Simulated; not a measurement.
# P on Al(111): change of the work function, part 2 of 4

How does P on the fcc site change the work function of Al(111) as the layer fills?

Plane-wave DFT, PBE, built-in PAW.

So far, work function, upper face (eV): step 2 (the clean slab) 4.02.

### Step 3. The covered slab, k-mesh 4×4×1, coverage 0.111 ML

System of this step: Al36P (P/Al(111)). The cell holds 37 atoms: 36 Al and 1 P. Cell: a = 8.591 Å, b = 8.591 Å, c = 26.625 Å, α = 90.0°, β = 90.0°, γ = 60.0°. Vacuum lies along c.

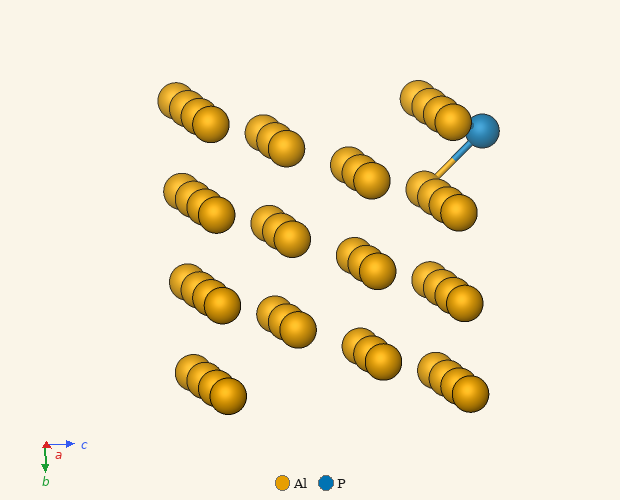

The cell of this step (aluminium orange, phosphorus blue). Bonds to atoms that aren't drawn are left out. Some periodic images of atoms are drawn too.

The clean slab as it ended is repeated in the plane and the adsorbate is set on one face; the cell's size fixes the coverage, and the k-mesh shrinks with it to keep the sampling density about even. Adsorbate and upper layers relax, since the dipole depends on the height.

The input, input.yaml:

```yaml
crystal:
  lattice:
    - [8.5913473915, 0.0, 0.0]
    - [4.2956736957, 7.4403250937, 0.0]
    - [0.0, 0.0, 26.6252150052]
  atoms:
    - { symbol: Al, position: [0.0, 0.0, 0.3380254394] }
    - { symbol: Al, position: [0.1111111111, 0.1111111111, 0.4258470246] }
    - { symbol: Al, position: [0.2222222222, 0.2222222222, 0.5116938848] }
    - { symbol: Al, position: [0.0, 0.0, 0.5993383424] }
    - { symbol: Al, position: [0.0, 0.3333333333, 0.3380254394] }
    - { symbol: Al, position: [0.1111111111, 0.4444444444, 0.4258470246] }
    - { symbol: Al, position: [0.2222222222, 0.5555555556, 0.5116938848] }
    - { symbol: Al, position: [0.0, 0.3333333333, 0.5993383424] }
    - { symbol: Al, position: [0.0, 0.6666666667, 0.3380254394] }
    - { symbol: Al, position: [0.1111111111, 0.7777777778, 0.4258470246] }
    - { symbol: Al, position: [0.2222222222, 0.8888888889, 0.5116938848] }
    - { symbol: Al, position: [0.0, 0.6666666667, 0.5993383424] }
    - { symbol: Al, position: [0.3333333333, 0.0, 0.3380254394] }
    - { symbol: Al, position: [0.4444444444, 0.1111111111, 0.4258470246] }
    - { symbol: Al, position: [0.5555555556, 0.2222222222, 0.5116938848] }
    - { symbol: Al, position: [0.3333333333, 0.0, 0.5993383424] }
    - { symbol: Al, position: [0.3333333333, 0.3333333333, 0.3380254394] }
    - { symbol: Al, position: [0.4444444444, 0.4444444444, 0.4258470246] }
    - { symbol: Al, position: [0.5555555556, 0.5555555556, 0.5116938848] }
    - { symbol: Al, position: [0.3333333333, 0.3333333333, 0.5993383424] }
    - { symbol: Al, position: [0.3333333333, 0.6666666667, 0.3380254394] }
    - { symbol: Al, position: [0.4444444444, 0.7777777778, 0.4258470246] }
    - { symbol: Al, position: [0.5555555556, 0.8888888889, 0.5116938848] }
    - { symbol: Al, position: [0.3333333333, 0.6666666667, 0.5993383424] }
    - { symbol: Al, position: [0.6666666667, 0.0, 0.3380254394] }
    - { symbol: Al, position: [0.7777777778, 0.1111111111, 0.4258470246] }
    - { symbol: Al, position: [0.8888888889, 0.2222222222, 0.5116938848] }
    - { symbol: Al, position: [0.6666666667, 0.0, 0.5993383424] }
    - { symbol: Al, position: [0.6666666667, 0.3333333333, 0.3380254394] }
    - { symbol: Al, position: [0.7777777778, 0.4444444444, 0.4258470246] }
    - { symbol: Al, position: [0.8888888889, 0.5555555556, 0.5116938848] }
    - { symbol: Al, position: [0.6666666667, 0.3333333333, 0.5993383424] }
    - { symbol: Al, position: [0.6666666667, 0.6666666667, 0.3380254394] }
    - { symbol: Al, position: [0.7777777778, 0.7777777778, 0.4258470246] }
    - { symbol: Al, position: [0.8888888889, 0.8888888889, 0.5116938848] }
    - { symbol: Al, position: [0.6666666667, 0.6666666667, 0.5993383424] }
    - { symbol: P, position: [0.1111111111, 0.1111111111, 0.6619745606] }
kpoints:
  mp_grid: { grid: [4, 4, 1] }
hamiltonian:
  xc: pbe
scf:
  occupations: { method: fermi_dirac, width: 0.1 }
  convergence: { dr2_threshold: 1.0e-08 }
efield:
  axis: 3
  dipole_correction: true
  ramp_position: 0.97
  ramp_width: 0.06
relax:
  f_tol: 0.02
  max_steps: 60
  constraints:
    - { sites: [0, 1, 4, 5, 8, 9, 12, 13, 16, 17, 20, 21, 24, 25, 28, 29, 32, 33] }
output:
  write_potential: true
  write_density: true
  volumetric_format: npy
```

Command:

```console
$ dft run input.yaml --threads 2 --pin off --max-ram 4096MiB --backend cpu --events-out ev --progress --plain --runs-dir out
```

Numbers of over 12 decimals in the logs are rounded to 6 here.

The log of the run:

```text
[...]
Crystal: 37 atoms, lattice volume = 1701.948 Å³
Basis set: ecut = 420 eV, 33275 PW (Γ), exchange–correlation on 120×120×360 points (8 copies of the dense FFT grid, shifted against one another)
Bands: 94, of which v1, the nominal top of the filled ones, is band 57 counted from 1 (56 counted from 0)
Symmetry: 6 space group operations
[...]
k-points: 4 of 16 (time reversal used)
[...]
SCF iter   1: F=—  HF=-20099.995818 eV  |F-HF|=—  |Δ(HF+E_count)|=         —  Δρ=1.37e-3  dr2=3.27e-1  ethr=1.77e-3  p=-0.167 e·Å  D=-1.77e-2 V/Å  ΔV_dip=0.47 eV  dr2_dipole=3.96e-3  V_vac-E_F(+/−)=4.43/3.96 eV  ⟨swp⟩=12.2  Hψ=2441  notcnv=0  defer=6
[...]
SCF iter   8: F=-20099.977766 eV  HF=-20099.977766 eV  |F-HF|=1.41e-8  |Δ(HF+E_count)|=   8.64e-8  Δρ=3.30e-7  dr2=4.81e-9  ethr=8.85e-12  p=-0.147 e·Å  D=-1.56e-2 V/Å  ΔV_dip=0.42 eV  dr2_dipole=1.47e-10  V_vac-E_F(+/−)=4.43/4.02 eV  ⟨swp⟩=11.0  Hψ=2598  notcnv=0
SCF 1 converged in 8 iterations: F = -20099.977766 eV  dr2 = 4.81e-9
[...]
relax step   1: F+E_penalty+E_count = -20099.97776614 eV  Δ(F+E_penalty+E_count) = +0.000e0 eV  max|allowed force component| = 6.393e-1 eV/Å  Δτ_max = 0.0000 Å  (8 SCF iters, accepted)
[...]
SCF iter   8: F=-20100.125277 eV  HF=-20100.125277 eV  |F-HF|=9.55e-9  |Δ(HF+E_count)|=   6.50e-8  Δρ=2.00e-7  dr2=1.78e-9  ethr=8.85e-12  p=-0.159 e·Å  D=-1.69e-2 V/Å  ΔV_dip=0.45 eV  dr2_dipole=2.70e-11  V_vac-E_F(+/−)=4.45/4.00 eV  ⟨swp⟩=10.2  Hψ=2383  notcnv=0
SCF 2 converged in 8 iterations: F = -20100.125277 eV  dr2 = 1.78e-9
[...]
relax step   2: F+E_penalty+E_count = -20100.12527745 eV  Δ(F+E_penalty+E_count) = -1.475e-1 eV  max|allowed force component| = 1.115e-1 eV/Å  Δτ_max = 0.1073 Å  (8 SCF iters, accepted)
SCF iter   1: F=—  HF=-20100.137135 eV  |F-HF|=—  |Δ(HF+E_count)|=         —  Δρ=4.16e-4  dr2=1.13e-2  ethr=1.05e-4  p=-0.159 e·Å  D=-1.69e-2 V/Å  ΔV_dip=0.45 eV  dr2_dipole=2.06e-4  V_vac-E_F(+/−)=4.45/4.00 eV  ⟨swp⟩=2.0  Hψ=824  notcnv=0  defer=20
[...]
SCF iter   7: F=-20100.134654 eV  HF=-20100.134654 eV  |F-HF|=1.66e-8  |Δ(HF+E_count)|=   1.29e-7  Δρ=2.70e-7  dr2=2.30e-9  ethr=8.85e-12  p=-0.159 e·Å  D=-1.69e-2 V/Å  ΔV_dip=0.45 eV  dr2_dipole=7.21e-11  V_vac-E_F(+/−)=4.45/4.00 eV  ⟨swp⟩=10.5  Hψ=2441  notcnv=0
SCF 3 converged in 7 iterations: F = -20100.134654 eV  dr2 = 2.30e-9
[...]
relax step   3: F+E_penalty+E_count = -20100.13465440 eV  Δ(F+E_penalty+E_count) = -9.377e-3 eV  max|allowed force component| = 6.599e-2 eV/Å  Δτ_max = 0.0385 Å  (7 SCF iters, accepted)
SCF iter   1: F=—  HF=-20100.135487 eV  |F-HF|=—  |Δ(HF+E_count)|=         —  Δρ=8.00e-5  dr2=5.55e-4  ethr=1.64e-6  p=-0.159 e·Å  D=-1.69e-2 V/Å  ΔV_dip=0.45 eV  dr2_dipole=1.71e-5  V_vac-E_F(+/−)=4.45/4.00 eV  ⟨swp⟩=2.0  Hψ=748  notcnv=0  defer=20
[...]
SCF iter   6: F=-20100.135015 eV  HF=-20100.135015 eV  |F-HF|=9.65e-9  |Δ(HF+E_count)|=   4.39e-8  Δρ=2.01e-7  dr2=2.09e-9  ethr=8.85e-12  p=-0.158 e·Å  D=-1.68e-2 V/Å  ΔV_dip=0.45 eV  dr2_dipole=8.55e-12  V_vac-E_F(+/−)=4.45/4.00 eV  ⟨swp⟩=9.8  Hψ=2373  notcnv=0
SCF 4 converged in 6 iterations: F = -20100.135015 eV  dr2 = 2.09e-9
relax step   4: F+E_penalty+E_count = -20100.13501507 eV  Δ(F+E_penalty+E_count) = -3.607e-4 eV  max|allowed force component| = 1.355e-2 eV/Å  Δτ_max = 0.0042 Å  (6 SCF iters, accepted)
NSCF: frozen V_eff on 4 k-points
[...]
SCF converged after 6 iterations
Free energy (F): -20100.135015 eV
[...]
Internal energy: -20099.629863 eV  (E = F + TS)
E sigma→0 (E₀):  -20099.882439 eV
Entropy (-TS):   -0.505152 eV (-13.653 meV/atom)
Fermi energy:    0.188941 eV
Dipole field:    D = -0.016773 V/Å  (p = -0.157760 e·Å, saw-weighted, corrected)
Work function:   Φ+ = 4.4469 eV   Φ− = 4.0003 eV
[...]
--- Forces (eV/Å), atoms counted from 1 ---
  atom   1  Al     0.06652079     0.03840579     0.03666559
  atom   2  Al     0.00000000     0.00000000     0.05333348
  atom   3  Al    -0.00099957    -0.00057710    -0.00121179
  atom   4  Al    -0.00690763    -0.00398812    -0.00692552
  atom   5  Al     0.00000000    -0.07681159     0.03666559
  atom   6  Al    -0.08176229    -0.03144405    -0.00126436
  atom   7  Al    -0.00095370     0.00055062     0.00003810
  atom   8  Al    -0.00000000     0.00797625    -0.00692552
  atom   9  Al     0.02832881    -0.01635565     0.01935741
  atom  10  Al    -0.01364980     0.08653025    -0.00126436
  atom  11  Al    -0.00000000     0.00115420    -0.00121179
  atom  12  Al    -0.00088736     0.00051232    -0.00003645
  atom  13  Al    -0.06652079     0.03840579     0.03666559
  atom  14  Al    -0.06811249    -0.05508620    -0.00126436
  atom  15  Al     0.00000000    -0.00110124     0.00003810
  atom  16  Al     0.00690763    -0.00398812    -0.00692552
  atom  17  Al     0.01571409     0.00907254    -0.02740378
  atom  18  Al     0.00000000     0.00000000    -0.08127506
  atom  19  Al     0.00095370     0.00055062     0.00003810
  atom  20  Al    -0.00083606    -0.00048270     0.00030939
  atom  21  Al     0.00000000    -0.01814507    -0.02740378
  atom  22  Al     0.01364980     0.08653025    -0.00126436
  atom  23  Al    -0.00096488     0.00055708     0.00085318
  atom  24  Al    -0.00000000     0.00096539     0.00030939
  atom  25  Al    -0.00000000     0.03271129     0.01935741
  atom  26  Al     0.06811249    -0.05508620    -0.00126436
  atom  27  Al     0.00099957    -0.00057710    -0.00121179
  atom  28  Al     0.00000000    -0.00102463    -0.00003645
  atom  29  Al    -0.01571409     0.00907254    -0.02740378
  atom  30  Al     0.08176229    -0.03144405    -0.00126436
  atom  31  Al     0.00000000    -0.00111415     0.00085318
  atom  32  Al     0.00083606    -0.00048270     0.00030939
  atom  33  Al    -0.02832881    -0.01635565     0.01935741
  atom  34  Al     0.00000000     0.00000000    -0.04296892
  atom  35  Al     0.00096488     0.00055708     0.00085318
  atom  36  Al     0.00088736     0.00051232    -0.00003645
  atom  37  P     -0.00000000    -0.00000000     0.01355468
  max |Σ_I F_I| component: 3.56e-6 eV/Å
--- Band table (eV) ---
  k-point 0: bands = [... 53 lower, -0.4138, -0.2173, -0.2010, -0.1916, -0.1916, -0.0703, 0.0737, 0.0737, ... 33 higher]
  k-point 1: bands = [... 53 lower, -0.2280, -0.0849, -0.0676, -0.0023, 0.0183, 0.0611, 0.4110, 0.5169, ... 33 higher]
  k-point 2: bands = [... 53 lower, 0.0669, 0.3161, 0.3397, 0.3981, 0.4106, 0.5415, 0.7246, 0.7276, ... 33 higher]
  k-point 3: bands = [... 53 lower, -0.0285, 0.1954, 0.2863, 0.3262, 0.4789, 0.5522, 0.6929, 0.7703, ... 33 higher]
--- Relaxed structure (4 steps of the walk, 4 accepted, 0 SCFs on fresh bases) ---
  F+E_penalty+E_count = -20100.13501507 eV   max|allowed force component| = 1.355e-2 eV/Å
  atoms:
    - { symbol: Al, position: [1.111111328069972e-11, 1.1111113280699722e-11, 0.3380254394] }
    - { symbol: Al, position: [0.111111, 0.111111, 0.4258470246] }
    - { symbol: Al, position: [0.221436, 0.221436, 0.513405] }
    - { symbol: Al, position: [-0.00787506, -0.00787506, 0.602562] }
    - { symbol: Al, position: [1.1111139786024182e-11, 0.333333, 0.3380254394] }
    - { symbol: Al, position: [0.111111, 0.444444, 0.4258470246] }
    - { symbol: Al, position: [0.220662, 0.556335, 0.510127] }
    - { symbol: Al, position: [-0.00787506, 0.349083, 0.602562] }
    - { symbol: Al, position: [-2.2222168549745902e-11, 0.666667, 0.3380254394] }
    - { symbol: Al, position: [0.111111, 0.777778, 0.4258470246] }
    - { symbol: Al, position: [0.221436, 0.890461, 0.513405] }
    - { symbol: Al, position: [0.00223829, 0.665548, 0.598865] }
    - { symbol: Al, position: [0.333333, 1.1111113280699722e-11, 0.3380254394] }
    - { symbol: Al, position: [0.444444, 0.111111, 0.4258470246] }
    - { symbol: Al, position: [0.556335, 0.220662, 0.510127] }
    - { symbol: Al, position: [0.349083, -0.00787506, 0.602562] }
    - { symbol: Al, position: [0.333333, 0.333333, 0.3380254394] }
    - { symbol: Al, position: [0.444444, 0.444444, 0.4258470246] }
    - { symbol: Al, position: [0.556335, 0.556335, 0.510127] }
    - { symbol: Al, position: [0.335208, 0.335208, 0.596187] }
    - { symbol: Al, position: [0.333333, 0.666667, 0.3380254394] }
    - { symbol: Al, position: [0.444444, 0.777778, 0.4258470246] }
    - { symbol: Al, position: [0.555798, 0.888767, 0.511331] }
    - { symbol: Al, position: [0.335208, 0.662917, 0.596187] }
    - { symbol: Al, position: [0.666667, -2.22222043069289e-11, 0.3380254394] }
    - { symbol: Al, position: [0.777778, 0.111111, 0.4258470246] }
    - { symbol: Al, position: [0.890461, 0.221436, 0.513405] }
    - { symbol: Al, position: [0.665548, 0.00223829, 0.598865] }
    - { symbol: Al, position: [0.666667, 0.333333, 0.3380254394] }
    - { symbol: Al, position: [0.777778, 0.444444, 0.4258470246] }
    - { symbol: Al, position: [0.888767, 0.555798, 0.511331] }
    - { symbol: Al, position: [0.662917, 0.335208, 0.596187] }
    - { symbol: Al, position: [0.666667, 0.666667, 0.3380254394] }
    - { symbol: Al, position: [0.777778, 0.777778, 0.4258470246] }
    - { symbol: Al, position: [0.888767, 0.888767, 0.511331] }
    - { symbol: Al, position: [0.665548, 0.665548, 0.598865] }
    - { symbol: P, position: [0.111111, 0.111111, 0.661201] }
```

Run time: 2.2 min. Hardware: 2 threads of Arm Neoverse V1, shared host; peak memory 2 GiB; 4.1 min of CPU time.

Step by step:

```
step  energy less that of the first step (eV)  largest force component (eV/Å)
   1                                   0.0000                          0.6393
   2                                  -0.1475                          0.1115
   3                                  -0.1569                          0.0660
   4                                  -0.1572                          0.0136
```

The run keeps the 6 symmetry operations that it works with, so distortions that break them were not tested.

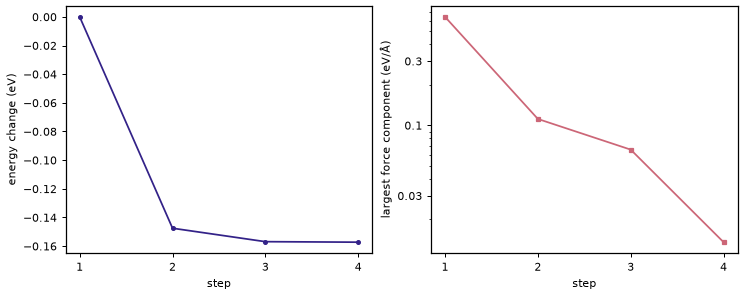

Energy and largest force along the relaxation.

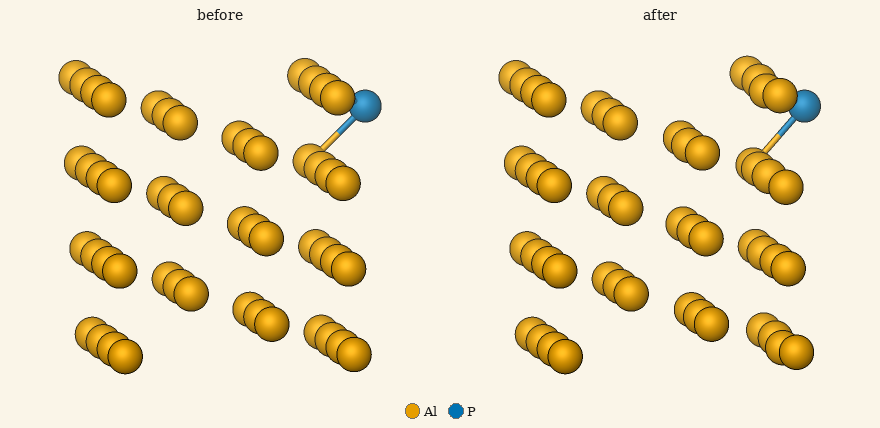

The structure before and after the relaxation, drawn at the same scale. Bonds to atoms that aren't drawn are left out.

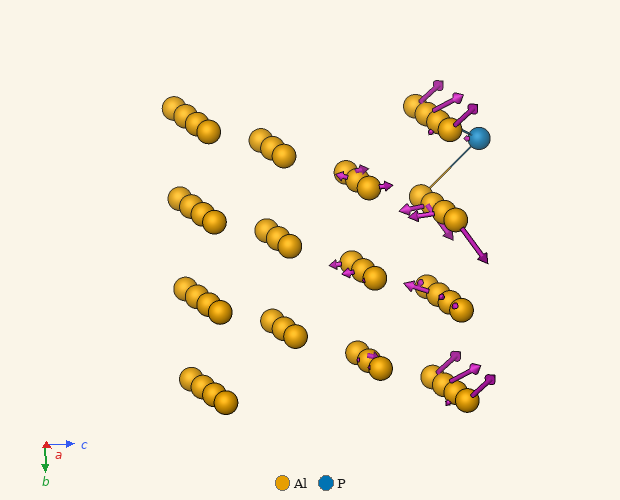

Displacements in the relaxation, exaggerated; the longest in the cell stands for 0.15 Å. Bonds to atoms that aren't drawn are left out. Some periodic images of atoms are drawn too.

The atoms that moved most (Å):

```
atom      dx      dy      dz  length
 Al8   0.000   0.117   0.086   0.145
Al16   0.101  -0.059   0.086   0.145
 Al4  -0.101  -0.059   0.086   0.145
Al20   0.024   0.014  -0.084   0.088
Al32  -0.024   0.014  -0.084   0.088
Al24   0.000  -0.028  -0.084   0.088
Al11   0.000   0.012   0.046   0.047
 Al3  -0.010  -0.006   0.046   0.047
```

Final coordinates:

```
Al P
1.0
     8.59135    0.00000    0.00000
     4.29567    7.44033    0.00000
     0.00000    0.00000   26.62522
Al P
36 1
Direct
  0.00000 0.00000 0.33803
  0.11111 0.11111 0.42585
  0.22144 0.22144 0.51340
  0.99212 0.99212 0.60256
  0.00000 0.33333 0.33803
  0.11111 0.44444 0.42585
  0.22066 0.55634 0.51013
  0.99212 0.34908 0.60256
  0.00000 0.66667 0.33803
  0.11111 0.77778 0.42585
  0.22144 0.89046 0.51340
  0.00224 0.66555 0.59886
  0.33333 0.00000 0.33803
  0.44444 0.11111 0.42585
  0.55634 0.22066 0.51013
  0.34908 0.99212 0.60256
  0.33333 0.33333 0.33803
  0.44444 0.44444 0.42585
  0.55634 0.55634 0.51013
  0.33521 0.33521 0.59619
  0.33333 0.66667 0.33803
  0.44444 0.77778 0.42585
  0.55580 0.88877 0.51133
  0.33521 0.66292 0.59619
  0.66667 0.00000 0.33803
  0.77778 0.11111 0.42585
  0.89046 0.22144 0.51340
  0.66555 0.00224 0.59886
  0.66667 0.33333 0.33803
  0.77778 0.44444 0.42585
  0.88877 0.55580 0.51133
  0.66292 0.33521 0.59619
  0.66667 0.66667 0.33803
  0.77778 0.77778 0.42585
  0.88877 0.88877 0.51133
  0.66555 0.66555 0.59886
  0.11111 0.11111 0.66120
```

This step gave:

```yaml
energy_at_zero_smearing: -20099.8824 eV
work_function_upper_face: 4.447 eV
work_function_lower_face: 4.000 eV
dipole_along_the_normal: -0.1578 e·Å
step_between_the_vacuum_levels: 0.4466 eV
```

Running mean over 2.338 Å of the planar mean; the ramp of the sawtooth is left out. The electron's electrostatic potential energy less the Fermi level by z:

```
z (Å)  electron's electrostatic potential energy less the Fermi level (eV)
    4                                                                 4.00
    6                                                                 3.91
    8                                                                -1.37
   10                                                                -4.57
   12                                                                -4.79
   14                                                                -4.63
   16                                                                -4.52
   18                                                                 2.19
   20                                                                 4.41
   22                                                                 4.45
```

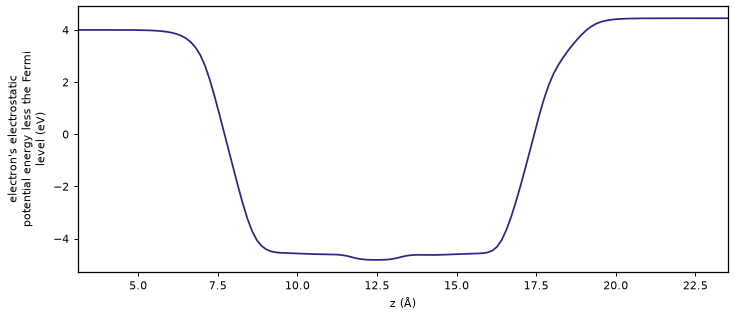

Electron's electrostatic potential energy less the Fermi level against z.

The relaxation took 4 steps and lowered the energy by 0.16 eV; the largest force on the free atoms ends at 0.014 eV/Å.

The covered face has 4.45 eV, +0.43 eV against the clean one; the bare back face has moved by -0.02 eV, a measure of how thin the slab is.

(Continued in part 3 of 4.)

[Logs are printed without paths, hosts, clocks, repeated set-up lines and the standing remarks that a program may print on its own settings, such as how far it seeks lower states.]

[Hosts, paths, dates, database ids (printed as entryN), source tags and the programs' standing remarks are cut or masked in the printed files.]

[Maps of the electrostatic potential energy from the program leave out the sawtooth potential of an applied field or a dipole correction, so their vacuum need not be flat; planar profiles and work functions include it.]
